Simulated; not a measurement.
Single-point calculation, with input and output: C₈HCl

The run: single-point calculation of C₈HCl (slab, 10 atoms in the cell). Method and program: DFT PBE+D3(BJ), scalar-relativistic, plane waves, PAW, PAW set soft_1, no spin polarisation.

Figures and captions count atoms from 1; the log counts them from 0 in places.

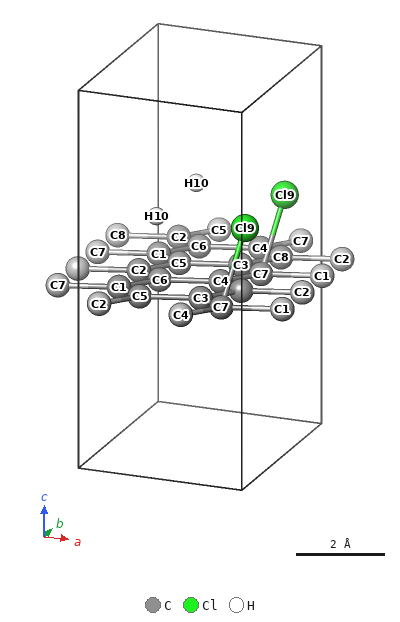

*The structure as given in the input (ball-and-stick view of the 1 × 2 repeat of the cell, with the vacuum cut short, seen slightly off an axis; neighbours outside the cell are drawn fainter; atoms are numbered from 1 in the order of the input). An atom can appear more than once, as a periodic image.*

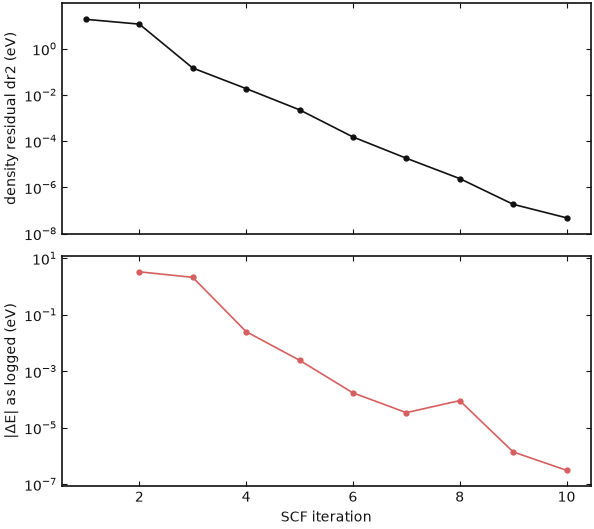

*Convergence of the self-consistent field: density residual dr2 and size of the energy change against the SCF iteration.*

The residual falls at every step.

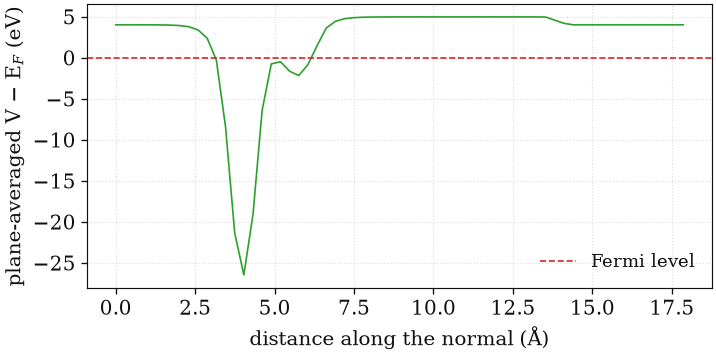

*Plane average of the electrostatic potential energy of an electron across the cell, from the Fermi level.*

The vacuum level lies 4.98 eV above the Fermi level on the upper side and 4.02 eV on the lower.

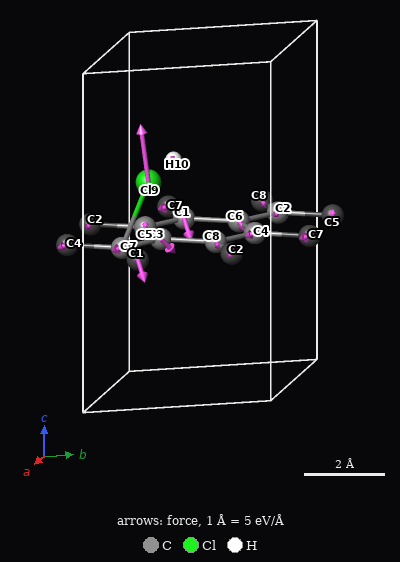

*Forces on the atoms as pink arrows (ball-and-stick view of the cell of the calculation, with the vacuum cut short, seen slightly off an axis; neighbours outside the cell are drawn fainter; atoms are numbered from 1 in the order of the input).*

The largest act on Cl9 (7.58 eV/Å); C1 (3.57 eV/Å); C3 (3.10 eV/Å). The geometry is not a stationary point of this energy.

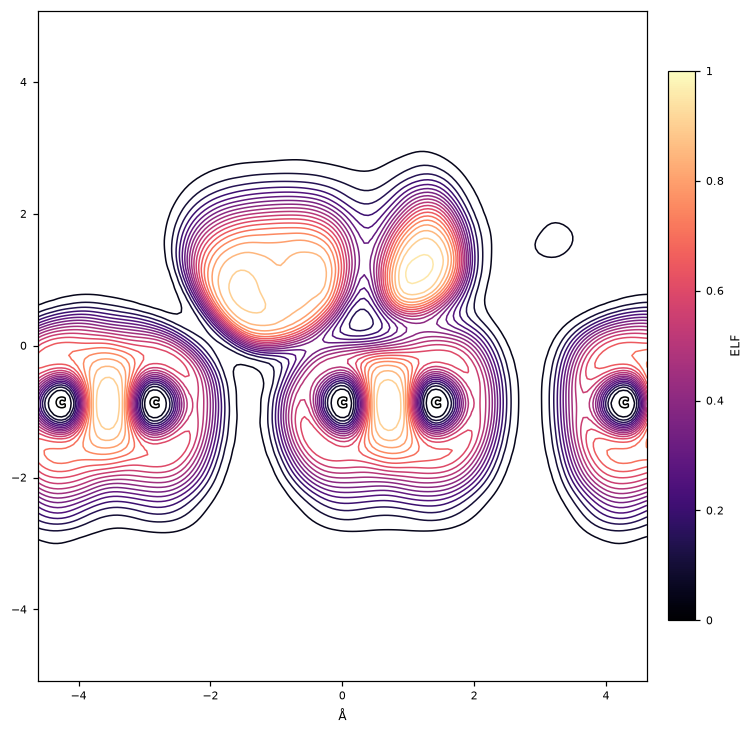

*ELF on the (110) plane of the calculation cell, a cut from vacuum to vacuum.*

Atoms in the plane: C. C–C (1.42 Å): the ELF peaks at about 0.95 between the atoms, as expected for localised, shared-pair bonding. Core electrons are frozen (PAW), so the fields are smoothed inside the atomic spheres.

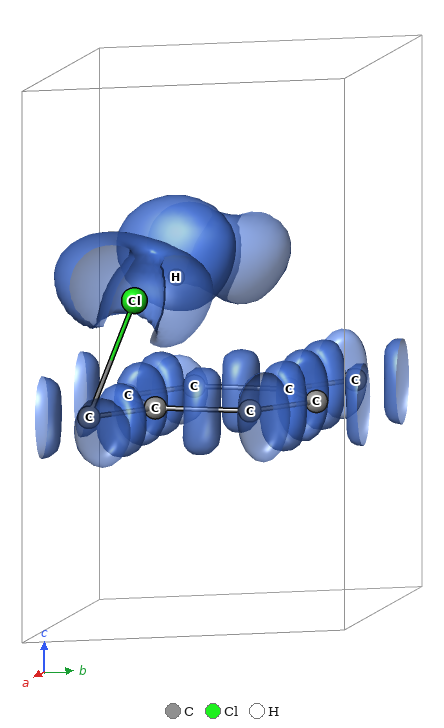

*Isosurface of the electron localisation function at 0.8 (blue), seen slightly off an axis. Only the valence region is drawn (cores and ρ < 0.01 e/Å³ removed). Sticks mark near contacts.*

Values along the shortest contacts: C–C (1.42 Å): the ELF peaks at about 0.95 between the atoms, which marks a covalent bond.

The input that produced these results follows, with the program's output.

Input file
```yaml
crystal:
  lattice:
    - [4.9314011751, 0.0, 0.0]
    - [-2.4657005876, 4.2707186939, 0.0]
    - [0.0, 0.0, 18.0]
  atoms:
    - { symbol: C, position: [0.1666666667, 0.3333333333, 0.2222222222] }
    - { symbol: C, position: [0.1666666667, 0.8333333333, 0.2222222222] }
    - { symbol: C, position: [0.6666666667, 0.3333333333, 0.2222222222] }
    - { symbol: C, position: [0.6666666667, 0.8333333333, 0.2222222222] }
    - { symbol: C, position: [0.3333333333, 0.1666666667, 0.2222222222] }
    - { symbol: C, position: [0.3333333333, 0.6666666667, 0.2222222222] }
    - { symbol: C, position: [0.8333333333, 0.1666666667, 0.2222222222] }
    - { symbol: C, position: [0.8333333333, 0.6666666667, 0.2222222222] }
    - { symbol: Cl, position: [-0.0626799145, 0.3333333333, 0.32] }
    - { symbol: H, position: [0.3960132479, 0.3333333333, 0.32] }
basis:
  ecutwfc: 420
kpoints:
  mp_grid: { grid: [6, 6, 1] }
hamiltonian:
  xc: pbe
  pseudopotentials: { kind: paw, paw: { folder: soft_1 } }
  dispersion: d3bj
scf:
  occupations: { method: gaussian, width: 0.1 }
output:
  forces: true
  eigenvalues: true
  write_density: true
  write_potential: true
  elf: true
  volumetric_format: npy
efield:
  axis: 3
  dipole_correction: true
  ramp_width: 0.04
```

Run as:
```bash
dft run input.yaml --threads 1 --pin off --max-ram 3072MiB --backend cpu --events-out ev --progress --plain --runs-dir out
```

Output
```
Engine: dft, aarch64-unknown-linux-gnu
Pseudopotentials: kind: paw
Pseudopotential: C, paw, valence charge 4, recommended cutoff 420 eV (normal), [file]
Pseudopotential: Cl, paw, valence charge 7, recommended cutoff 420 eV (normal), [file]
Pseudopotential: H, paw, valence charge 1, recommended cutoff 420 eV (normal), [file]
Functional definition: PBE
  parameter kappa = 0.804
  parameter beta = 0.06672455060314922
  exchange = pbe_x(kappa = kappa, mu = beta*pi^2/3)
  correlation = pbe_c(beta = beta)
Crystal: 10 atoms, lattice volume = 379.091 Å³
Basis set: ecut = 420 eV, 7375 PW (Γ), exchange–correlation on 72×72×250 points (8 copies of the dense FFT grid, shifted against one another)
Bands: 30, of which v1, the nominal top of the filled ones, is band 20 counted from 1 (19 counted from 0)
Symmetry: 1 space group operations
Space group: P1 (ITA 1), of the structure as read, at distance tolerance 7.2e-5 Å
k-points: 20 of 36 (time reversal used)
Non-local potential: C, projectors of the file, l = 0: 2, l = 1: 2, l = 2: 1
Non-local potential: Cl, projectors of the file, l = 0: 2, l = 1: 2, l = 2: 1
Non-local potential: H, projectors of the file, l = 0: 2, l = 1: 1
PAW form: soft (Blöchl's): semilocal exchange-correlation on the pseudo side does not see the compensation charge
PAW one-centre angular grid: C, 110 points (default); XC on 64 Gauss nodes
PAW one-centre angular grid: Cl, 110 points (default); XC on 64 Gauss nodes
PAW one-centre angular grid: H, 110 points (default); XC on 64 Gauss nodes
Initial wavefunctions: pseudopotential atomic-orbital guess
Functional: x = pbe(κ = 0.804, μ = 0.2195149727645171), c = pbe(β = 0.06672455060314922)
SCF iter   1: F=—  HF=-3102.927357 eV  |F-HF|=—  |Δ(HF+E_count)|=         —  Δρ=5.99e-2  dr2=1.87e1  ethr=3.10e-3  p=-0.000 e·Å  D=-1.10e-6 V/Å  ΔV_dip=0.00 eV  dr2_dipole=5.65e-1  V_vac-E_F(+/−)=6.54/6.54 eV  ⟨swp⟩=8.8  Hψ=3820  notcnv=0  defer=13
efield: sawtooth ramp at fractional position 0.7511 (placed from the atoms, in the widest stretch of the axis that holds none; the zero of the levels goes with the place), width 0.0400; the density the first Hamiltonian is built on has a dipole p = -0.000 e·Å; the dipole correction subtracts the counter field D = -1.10e-6 V/Å, which shifts the + side's vacuum level by +0.00 eV against the − side's; the planar-averaged density in the ramp window peaks in size at 7.0e-7 e/Å³
preconditioner: auto → LDOS  [insulator: Δε(μ)=0.168 eV  Ē_g=14.816 eV  σ=0.100 eV  W_gap=0.76  n_scr=52 (ndim 8)  ℏωp=11.9 eV  f_vac=0.701  D(μ)=0.37/eV (n_scr^D=2)  ε∞_Penn≈1.6  β→1.0]
SCF iter   2: F=—  HF=-3099.618570 eV  |F-HF|=—  |Δ(HF+E_count)|=    3.31e0  Δρ=3.53e-2  dr2=1.16e1  ethr=3.10e-3  p=0.013 e·Å  D=6.07e-3 V/Å  ΔV_dip=-0.11 eV  dr2_dipole=9.41e-1  V_vac-E_F(+/−)=3.86/3.97 eV  ⟨swp⟩=5.2  Hψ=1985  notcnv=0  defer=52
SCF iter   3: F=—  HF=-3097.508440 eV  |F-HF|=—  |Δ(HF+E_count)|=    2.11e0  Δρ=5.74e-3  dr2=1.46e-1  ethr=3.10e-3  p=-0.094 e·Å  D=-4.50e-2 V/Å  ΔV_dip=0.81 eV  dr2_dipole=8.41e-4  V_vac-E_F(+/−)=5.00/4.19 eV  ⟨swp⟩=4.8  Hψ=1829  notcnv=0  defer=72
SCF iter   4: F=—  HF=-3097.483111 eV  |F-HF|=—  |Δ(HF+E_count)|=   2.53e-2  Δρ=1.91e-3  dr2=1.88e-2  ethr=3.65e-4  p=-0.097 e·Å  D=-4.61e-2 V/Å  ΔV_dip=0.83 eV  dr2_dipole=8.07e-4  V_vac-E_F(+/−)=4.95/4.11 eV  ⟨swp⟩=2.4  Hψ=1192  notcnv=0  defer=72
SCF iter   5: F=—  HF=-3097.480656 eV  |F-HF|=—  |Δ(HF+E_count)|=   2.45e-3  Δρ=5.82e-4  dr2=2.27e-3  ethr=4.69e-5  p=-0.105 e·Å  D=-5.01e-2 V/Å  ΔV_dip=0.90 eV  dr2_dipole=2.22e-4  V_vac-E_F(+/−)=4.98/4.07 eV  ⟨swp⟩=2.0  Hψ=965  notcnv=0  defer=72
SCF iter   6: F=—  HF=-3097.480485 eV  |F-HF|=—  |Δ(HF+E_count)|=   1.72e-4  Δρ=1.69e-4  dr2=1.52e-4  ethr=5.67e-6  p=-0.110 e·Å  D=-5.25e-2 V/Å  ΔV_dip=0.95 eV  dr2_dipole=1.07e-5  V_vac-E_F(+/−)=4.98/4.04 eV  ⟨swp⟩=2.0  Hψ=819  notcnv=0  defer=72
SCF iter   7: F=—  HF=-3097.480519 eV  |F-HF|=—  |Δ(HF+E_count)|=   3.43e-5  Δρ=7.04e-5  dr2=1.82e-5  ethr=3.80e-7  p=-0.111 e·Å  D=-5.32e-2 V/Å  ΔV_dip=0.96 eV  dr2_dipole=4.84e-7  V_vac-E_F(+/−)=4.98/4.03 eV  ⟨swp⟩=2.0  Hψ=860  notcnv=0  defer=72
SCF iter   8: F=—  HF=-3097.480428 eV  |F-HF|=—  |Δ(HF+E_count)|=   9.14e-5  Δρ=2.31e-5  dr2=2.40e-6  ethr=4.54e-8  p=-0.112 e·Å  D=-5.33e-2 V/Å  ΔV_dip=0.96 eV  dr2_dipole=1.10e-7  V_vac-E_F(+/−)=4.98/4.02 eV  ⟨swp⟩=2.1  Hψ=950  notcnv=0  defer=72
SCF iter   9: F=—  HF=-3097.480429 eV  |F-HF|=—  |Δ(HF+E_count)|=   1.40e-6  Δρ=7.49e-6  dr2=1.85e-7  ethr=6.00e-9  p=-0.112 e·Å  D=-5.34e-2 V/Å  ΔV_dip=0.96 eV  dr2_dipole=1.65e-11  V_vac-E_F(+/−)=4.98/4.02 eV  ⟨swp⟩=2.0  Hψ=854  notcnv=0  defer=72
SCF iter  10: F=-3097.480429 eV  HF=-3097.480429 eV  |F-HF|=9.82e-8  |Δ(HF+E_count)|=   3.12e-7  Δρ=3.66e-6  dr2=4.81e-8  ethr=2.50e-10  p=-0.112 e·Å  D=-5.34e-2 V/Å  ΔV_dip=0.96 eV  dr2_dipole=3.99e-10  V_vac-E_F(+/−)=4.98/4.02 eV  ⟨swp⟩=26.8  Hψ=6800  notcnv=0
SCF 1 converged in 10 iterations: F = -3097.480429 eV  dr2 = 4.81e-8
  greatest PAW one-centre occupation: 0.927 electrons in one spin orbital (limit 2), on the Cl atom at site 8 (counted from 0), in its partial waves of l = 0
WARN: The output density's exchange-correlation potential varies sharply where the density is thin. Do not read a vacuum level from v_tot or v_xc, or from such a field of the output density. On a cell that repeats whose density bears no net charge and no dipole along the vacuum's axis use v_es (v_loc + v_h of the components); under efield.dipole_correction with no amplitude use v_es + v_field, which holds any external_charges[].barrier, or the levels of the report's work_function block, which leave it out; under a non-zero efield.amplitude the vacuum is tilted and has no level; on a cell that repeats and bears such a dipole with no correction it is tilted too, and efield.dipole_correction with no amplitude gives each side of its ramp a level where efield: is served; in a cell that repeats whose density bears a net charge (total_charge, or a fill off its count) it is curved and has none; of a slab under crystal.periodic whose density bears no net charge use v_es, which has a level on each side, short of where the two are joined; of another it falls or rises all the way out and has none; of a slab beside external_charges read slab_vacuum_level instead, which it has where they leave it neutral. The grid or the basis barely resolves most such structure, and the values can differ between equally converged runs; as a rule a tighter scf.convergence.dr2_threshold does not remove it. Where the density itself ripples (under the LDA too) a higher basis.ecutwfc lessens it. The files hold the spikes' plane waves up to the density's cutoff. Files: v_tot_of_output_density and the like, and their columns of v_z.tsv (output.write_potential); v_xc_of_output_density and the like, and their columns of v_comp_z.tsv (output.write_potential_components). Measured: with its Gaussian average of σ = 0.25 Å subtracted twice, the exchange-correlation potential is over 0.1 eV at 145 of the grid points where the equally averaged density (valence and model cores) is under 1e-3 e/Å³, and 0.297 eV at the most among them, at an averaged density of 8.8e-4 e/Å³. The input density's (outcome.potential() and, of a run that writes arrays, v_tot and v_xc) is over 0.1 eV, so measured, at 333 points of its own thin density, 0.297 eV at the most. See output.write_potential in the manual, Limitations
SCF converged after 10 iterations
Free energy (F): -3097.480429 eV
Harris-Foulkes:  -3097.480429 eV  (|F-HF|=9.82e-8)
Internal energy: -3097.472715 eV  (E = F + TS)
E sigma→0 (E₀):  -3097.476572 eV
Entropy (-TS):   -0.007715 eV (-0.771 meV/atom)
Fermi energy:    -1.693829 eV
Dipole field:    D = -0.053398 V/Å  (p = -0.111869 e·Å, saw-weighted, corrected)
Work function:   Φ+ = 4.9831 eV   Φ− = 4.0220 eV
Levels:          The Fermi level and band energies are counted from a zero that moves with the ramp; work functions are not
--- Per-component energies (eV) ---
  E_band       = -438.477537
  E_kinetic    = 882.800800
  E_local      = -15762.469612  (includes V_loc(G=0)·N_el)
  E_nonlocal   = 220.709477
  E_hartree    = 7440.126255
  E_xc         = -493.342992
  E_vxc        = -592.505199  (∫ρ·V_xc dr)
  E_paw        = -1460.316009  (= ΣΔE_a)
  E_vpaw       = -66.142084  (= ΣTr[D̂ρ^β])
  E_aug_tail   = -0.000452  (compensation charges beyond the density's cutoff)
  E_efield     = 0.002987  (sawtooth field / dipole correction)
  E_vefield    = -1.121799  (∫n·V_field dr)
  E_ewald      = 6076.013340
  E_disp       = -0.996508  (pairwise vdW)
  E_smearing   = -0.007715  (= −TS)
  E_closure    = 0.000000  (closes the sum)
  Σ components = -3097.480429   (vs F -3097.480429, Δ=0.00e0)
--- Forces (eV/Å), atoms counted from 1 ---
  atom   1  C      2.13404953     1.44605223    -2.46256912
  atom   2  C     -0.02632287    -0.55680649    -0.61601580
  atom   3  C     -1.69498242     1.45963415    -2.14418199
  atom   4  C     -0.07304034    -1.31478895    -0.53773671
  atom   5  C      0.02517808     0.07670450     0.79991813
  atom   6  C      0.14885126     1.16496142    -1.38095887
  atom   7  C     -0.50871745    -1.53741035    -0.60814705
  atom   8  C      0.00110993     0.66062674    -0.98959871
  atom   9  Cl     0.15543539    -0.99724675     7.51178123
  atom  10  H     -0.16155459    -0.40168688     0.42749451
  max |Σ_I F_I| component: 3.96e-5 eV/Å
--- Band table (eV; the first three rows and the last of 20) ---
  k-point 0: bands = ["-22.7597", "-19.0550", "-16.9111", "-16.4859", "-16.3423", "-15.5206", "-15.4650", "-15.3316", "-10.1157", "-8.9962", "-8.8674", "-8.6904", "-7.4102", "-7.1510", "-5.6254", "-5.3265", "-5.2715", "-4.9889", "-3.1275", "-2.7088", "-1.4965", "-0.3547", "-0.1739", "1.0713", "1.8662", "2.9950", "3.2113", "4.3892", "4.5619", "4.7497"]
  k-point 1: bands = ["-22.6436", "-19.2487", "-17.4757", "-17.2197", "-16.5272", "-14.9128", "-14.8463", "-14.0538", "-10.0160", "-9.3743", "-9.2443", "-8.7932", "-7.5467", "-7.2397", "-5.9727", "-5.8257", "-5.5864", "-5.0835", "-3.1292", "-2.5466", "-1.5664", "-0.1336", "0.5079", "1.1979", "2.0810", "3.1518", "3.3901", "4.5199", "4.6362", "5.1833"]
  k-point 2: bands = ["-22.3521", "-19.7673", "-18.2491", "-17.6025", "-16.6565", "-13.8270", "-13.7869", "-12.0147", "-10.5663", "-10.3815", "-9.6432", "-8.4587", "-8.1390", "-7.4927", "-7.3112", "-6.4053", "-6.2382", "-4.9236", "-3.1477", "-2.3367", "-1.6322", "0.3133", "1.1049", "2.3307", "2.7288", "3.6405", "4.0101", "4.6821", "5.0304", "5.2993"]
  k-point 19: bands = ["-22.0888", "-20.3242", "-18.3511", "-17.6527", "-16.6469", "-13.0936", "-12.8782", "-11.6528", "-11.3765", "-9.8947", "-9.7310", "-9.2885", "-9.0067", "-7.5794", "-7.1796", "-7.1494", "-5.6185", "-4.9704", "-3.4535", "-2.0509", "-1.4399", "0.3568", "1.2431", "3.6114", "3.7287", "4.1925", "4.5317", "4.6530", "4.9652", "5.0875"]
```

Results in brief

- outcome: converged
- electrons treated: 40
- free energy: −3097.4804 eV
- work function, top face: 4.98 eV
- work function, bottom face: 4.02 eV
- Fermi energy: −1.694 eV
- gap on the k-point mesh: 0.08 eV
- work function (upper face): 4.98 eV
- largest force (length of the vector): 7.579 eV/Å
- hardware: 1 thread of Arm Neoverse V1, 24 GiB of memory available, shared host
- wall time: 31 s
- peak memory: 0.53 GiB

Remarks

Warnings of the run: the exchange-correlation potential is rough where the density is thin.
